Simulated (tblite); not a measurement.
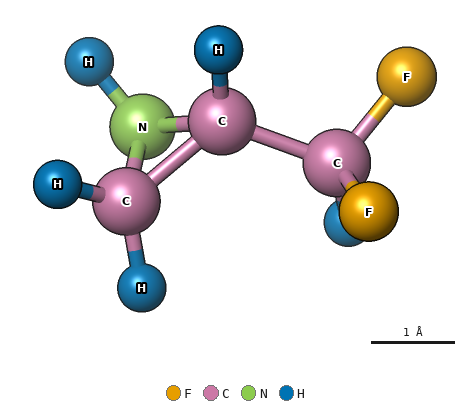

Fig. 1: The structure as given in the input (ball-and-stick view, seen at a tilt).

Geometry relaxation of C3H5F2N

C3H5F2N, computed with GFN2-xTB geometry optimisation, gas phase (tblite 0.8.0).

The input:
```
{"job": {"xc": "GFN2-xTB", "basis": "xTB", "kind": "relax"}, "charge": 0, "multiplicity": 1}
F      1.919700    -0.671400     0.878000
C      1.364900    -0.009000    -0.191400
F      2.132400     1.097300    -0.366200
C     -0.024000     0.398800     0.157700
C     -1.121200    -0.641900     0.234700
N     -1.108600     0.366500    -0.831900
H      1.442000    -0.647000    -1.072200
H     -0.029400     1.199400     0.896200
H     -1.880300    -0.542100     0.988200
H     -0.906700    -1.656800    -0.077000
H     -1.783300     1.108800    -0.642200
```

The first line tells a small driver script what to run in tblite; the rest is the geometry in Å.

Machine: 1 CPU thread, shared host.

Run as:
```bash
OMP_NUM_THREADS=1 python <driver script> task.json out
```

The program's output:
```
step      E/eV     max force
  0    -580.20532    1.717
  1    -580.24462    0.622
  2    -580.25496    0.275
  3    -580.26380    0.255
  4    -580.27078    0.244
  5    -580.27683    0.206
  6    -580.28283    0.202
  7    -580.28795    0.193
  8    -580.29137    0.179
  9    -580.29348    0.135
 10    -580.29516    0.100
 11    -580.29667    0.130
 12    -580.29798    0.118
 13    -580.29904    0.089
 14    -580.29978    0.069
 15    -580.30029    0.073
 16    -580.30072    0.076
 17    -580.30112    0.061
 18    -580.30147    0.049
 19    -580.30167    0.029
 20    -580.30176    0.027
 21    -580.30181    0.022
 22    -580.30185    0.015
 23    -580.30189    0.014
 24    -580.30191    0.011
 25    -580.30192    0.011
 26    -580.30193    0.009
 27    -580.30194    0.008
 28    -580.30195    0.009
 29    -580.30196    0.009
 30    -580.30197    0.010
 31    -580.30198    0.011
 32    -580.30199    0.012
 33    -580.30200    0.009
 34    -580.30201    0.009
 35    -580.30202    0.010
 36    -580.30203    0.009
 37    -580.30204    0.011
 38    -580.30205    0.009
 39    -580.30205    0.007
 40    -580.30206    0.006
 41    -580.30206    0.005
 42    -580.30206    0.006
 43    -580.30207    0.006
 44    -580.30207    0.008
 45    -580.30209    0.011
 46    -580.30210    0.014
 47    -580.30212    0.012
 48    -580.30214    0.011
 49    -580.30215    0.012
 50    -580.30217    0.011
 51    -580.30218    0.009
 52    -580.30219    0.006
 53    -580.30219    0.005
 54    -580.30219    0.004
 55    -580.30220    0.004
 56    -580.30220    0.004
 57    -580.30220    0.002
```

Trajectory as extended XYZ (Å, eV, eV/Å), 9 of the 12 frames kept, from step=0 to step=57:
```
11
Properties=species:S:1:pos:R:3:forces:R:3 step=0 energy=-580.20532
F     1.9197   -0.6714    0.8780   -0.1110   0.1390  -0.3900
C     1.3649   -0.0090   -0.1914    0.2940   0.0920   0.3010
F     2.1324    1.0973   -0.3662    0.0580  -0.1820  -0.0900
C    -0.0240    0.3988    0.1577   -1.6410  -0.4620   0.2040
C    -1.1212   -0.6419    0.2347    0.5990   1.0090  -0.6840
N    -1.1086    0.3665   -0.8319    0.6100  -0.3680   0.8000
H     1.4420   -0.6470   -1.0722    0.0700  -0.1070  -0.1800
H    -0.0294    1.1994    0.8962   -0.0180  -0.0750   0.0010
H    -1.8803   -0.5421    0.9882   -0.0390  -0.0820   0.3030
H    -0.9067   -1.6568   -0.0770    0.0340   0.1680  -0.0160
H    -1.7833    1.1088   -0.6422    0.1430  -0.1320  -0.2480
11
Properties=species:S:1:pos:R:3:forces:R:3 step=5 energy=-580.27683
F     1.9181   -0.6697    0.8535    0.0840  -0.1170   0.0560
C     1.3507   -0.0062   -0.1881    0.1430  -0.0220   0.0450
F     2.1332    1.0844   -0.3786   -0.0780   0.0400  -0.0520
C    -0.0504    0.3900    0.1962   -0.0270   0.0930  -0.1270
C    -1.1289   -0.6250    0.2303    0.1580   0.0580   0.0350
N    -1.0779    0.3639   -0.8182   -0.0030  -0.0650   0.0510
H     1.4406   -0.6443   -1.0782   -0.1740   0.0280  -0.0270
H    -0.0435    1.1984    0.9179   -0.0410   0.0130   0.1670
H    -1.8713   -0.5553    1.0107   -0.1070   0.0010   0.0680
H    -0.8980   -1.6296   -0.0820    0.0410  -0.1310  -0.0380
H    -1.7671    1.0962   -0.6895    0.0020   0.1010  -0.1790
11
Properties=species:S:1:pos:R:3:forces:R:3 step=15 energy=-580.30029
F     1.9505   -0.6879    0.8267    0.0130  -0.0350   0.0110
C     1.3451    0.0001   -0.1766    0.0070  -0.0220   0.0190
F     2.1250    1.0855   -0.3933   -0.0200   0.0120  -0.0330
C    -0.0495    0.4010    0.2276    0.0130   0.0320   0.0220
C    -1.1198   -0.6235    0.2383    0.0140  -0.0170   0.0460
N    -1.0442    0.3574   -0.8146   -0.0160  -0.0080   0.0080
H     1.3541   -0.6263   -1.0789    0.0250   0.0110  -0.0370
H    -0.0631    1.1897    0.9747   -0.0210   0.0110   0.0020
H    -1.8784   -0.5577    1.0099   -0.0310   0.0200  -0.0630
H    -0.8774   -1.6333   -0.0653    0.0010   0.0200   0.0050
H    -1.7370    1.0977   -0.7744    0.0170  -0.0230   0.0190
11
Properties=species:S:1:pos:R:3:forces:R:3 step=20 energy=-580.30176
F     1.9572   -0.6937    0.8215    0.0090  -0.0050  -0.0170
C     1.3449   -0.0015   -0.1746    0.0050   0.0060  -0.0040
F     2.1206    1.0860   -0.3985    0.0040   0.0060   0.0080
C    -0.0478    0.4017    0.2355   -0.0050  -0.0060  -0.0040
C    -1.1170   -0.6237    0.2419   -0.0130   0.0030  -0.0040
N    -1.0363    0.3542   -0.8136    0.0030   0.0070   0.0030
H     1.3482   -0.6204   -1.0834    0.0100  -0.0040   0.0100
H    -0.0677    1.1934    0.9792    0.0080   0.0010  -0.0040
H    -1.8917   -0.5509    0.9944   -0.0240  -0.0060   0.0120
H    -0.8735   -1.6335   -0.0576    0.0100  -0.0090   0.0090
H    -1.7314    1.0911   -0.7709   -0.0070   0.0080  -0.0080
11
Properties=species:S:1:pos:R:3:forces:R:3 step=31 energy=-580.30198
F     1.9610   -0.6968    0.8166   -0.0010  -0.0080   0.0000
C     1.3453   -0.0018   -0.1752    0.0040   0.0040   0.0020
F     2.1180    1.0888   -0.3939    0.0070   0.0080  -0.0010
C    -0.0481    0.3997    0.2364   -0.0020   0.0040   0.0020
C    -1.1197   -0.6232    0.2438   -0.0050  -0.0060   0.0000
N    -1.0358    0.3531   -0.8134   -0.0070  -0.0050  -0.0020
H     1.3509   -0.6177   -1.0857    0.0020  -0.0010  -0.0020
H    -0.0648    1.1937    0.9775   -0.0020   0.0030   0.0030
H    -1.8977   -0.5509    0.9941    0.0040   0.0070   0.0000
H    -0.8738   -1.6338   -0.0519   -0.0020  -0.0030  -0.0010
H    -1.7300    1.0915   -0.7744    0.0030  -0.0020   0.0000
11
Properties=species:S:1:pos:R:3:forces:R:3 step=36 energy=-580.30203
F     1.9610   -0.6997    0.8143    0.0010   0.0020  -0.0020
C     1.3459   -0.0011   -0.1755    0.0000  -0.0020  -0.0010
F     2.1177    1.0913   -0.3903    0.0020  -0.0060   0.0050
C    -0.0482    0.3987    0.2361    0.0020   0.0010  -0.0050
C    -1.1205   -0.6238    0.2448    0.0040   0.0040   0.0020
N    -1.0360    0.3505   -0.8137    0.0050   0.0060   0.0000
H     1.3528   -0.6144   -1.0879    0.0000   0.0030  -0.0010
H    -0.0646    1.1938    0.9765   -0.0070  -0.0040  -0.0030
H    -1.8976   -0.5478    0.9955   -0.0020  -0.0010   0.0030
H    -0.8767   -1.6352   -0.0497    0.0000  -0.0010   0.0030
H    -1.7285    1.0904   -0.7760   -0.0070  -0.0020  -0.0010
11
Properties=species:S:1:pos:R:3:forces:R:3 step=41 energy=-580.30206
F     1.9613   -0.7022    0.8120   -0.0040  -0.0030   0.0010
C     1.3466   -0.0008   -0.1759   -0.0010   0.0010   0.0000
F     2.1190    1.0919   -0.3864    0.0020  -0.0010   0.0010
C    -0.0479    0.3984    0.2353   -0.0010   0.0000   0.0020
C    -1.1207   -0.6235    0.2458    0.0000   0.0000  -0.0010
N    -1.0358    0.3495   -0.8141   -0.0030  -0.0030   0.0000
H     1.3544   -0.6111   -1.0903   -0.0010   0.0020  -0.0010
H    -0.0662    1.1934    0.9755    0.0030   0.0040   0.0000
H    -1.8974   -0.5456    0.9970    0.0020  -0.0010  -0.0020
H    -0.8787   -1.6360   -0.0470    0.0040   0.0020   0.0010
H    -1.7290    1.0888   -0.7777   -0.0010   0.0000   0.0000
11
Properties=species:S:1:pos:R:3:forces:R:3 step=51 energy=-580.30218
F     1.9493   -0.7199    0.8033    0.0030  -0.0040   0.0010
C     1.3457    0.0007   -0.1778    0.0020  -0.0010   0.0010
F     2.1272    1.0908   -0.3672    0.0000   0.0010   0.0000
C    -0.0485    0.4027    0.2318   -0.0010  -0.0070   0.0050
C    -1.1181   -0.6226    0.2505   -0.0030   0.0020  -0.0060
N    -1.0376    0.3440   -0.8158   -0.0040  -0.0050   0.0000
H     1.3546   -0.5961   -1.1010   -0.0020   0.0000   0.0000
H    -0.0657    1.2013    0.9680   -0.0050   0.0070  -0.0030
H    -1.8951   -0.5424    1.0013    0.0070  -0.0010  -0.0010
H    -0.8724   -1.6361   -0.0357    0.0010   0.0040   0.0010
H    -1.7341    1.0804   -0.7834    0.0010   0.0040   0.0020
11
Properties=species:S:1:pos:R:3:forces:R:3 step=57 energy=-580.30220
F     1.9476   -0.7242    0.8012    0.0000   0.0010   0.0000
C     1.3456    0.0007   -0.1777    0.0000   0.0000   0.0000
F     2.1285    1.0904   -0.3630    0.0010   0.0000   0.0000
C    -0.0487    0.4032    0.2313    0.0000   0.0000   0.0000
C    -1.1178   -0.6225    0.2511    0.0000   0.0000   0.0020
N    -1.0381    0.3428   -0.8163    0.0000   0.0000   0.0000
H     1.3542   -0.5931   -1.1029   -0.0010   0.0000  -0.0010
H    -0.0671    1.2041    0.9651    0.0000   0.0000  -0.0010
H    -1.8938   -0.5422    1.0026   -0.0010   0.0000   0.0000
H    -0.8706   -1.6359   -0.0335    0.0000   0.0000  -0.0010
H    -1.7344    1.0794   -0.7840    0.0010   0.0000   0.0000
```

Summary:

| quantity | value |
| --- | --- |
| outcome | converged |
| total energy | −580.3022 eV |
| peak memory | 0.18 GiB |

Run time: the GFN2-xTB geometry optimisation behind this (11 atoms in its input) took 0.15 s (wall time) on one thread of Arm Neoverse V2. The machine was shared with other jobs, which can slow a run.
